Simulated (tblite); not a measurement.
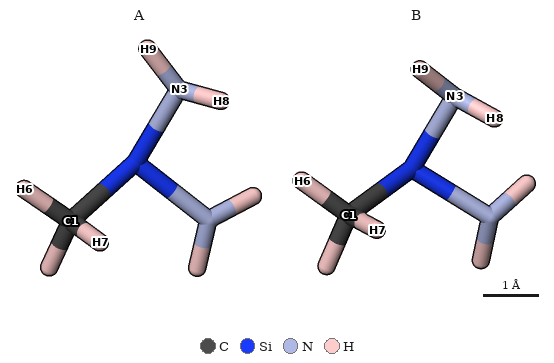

Two geometries of CH7N2Si (multiplicity 2), drawn at one scale. One is the start of a relaxation, the other its converged end. The picture is a stick view, seen at a tilt.

All numbers below come from tblite, GFN2-xTB geometry optimisation, gas phase. 

Q: Which one is relaxed?

A: Structure A is the relaxed one. Over 64 geometry steps the energy falls by 0.464 eV. An H atom moves most after the best rigid fit: 0.40 Å. Largest moves by element: H 0.40 Å, N 0.18 Å, Si 0.15 Å, C 0.12 Å. Some distances before and after: C–Si 1.839 → 1.910 Å, N–Si 1.690 → 1.739 Å, C–H 1.107 → 1.085 Å, H–N 1.020 → 1.007 Å. Among the angles between lasting bonds that change: Si–N–H 106.0° → 117.7°, Si–N–H 107.9° → 117.4°, N–Si–N 94.0° → 102.7°. Cost: 0.24 s on 1 thread of Arm Neoverse V1, with other jobs on the host.
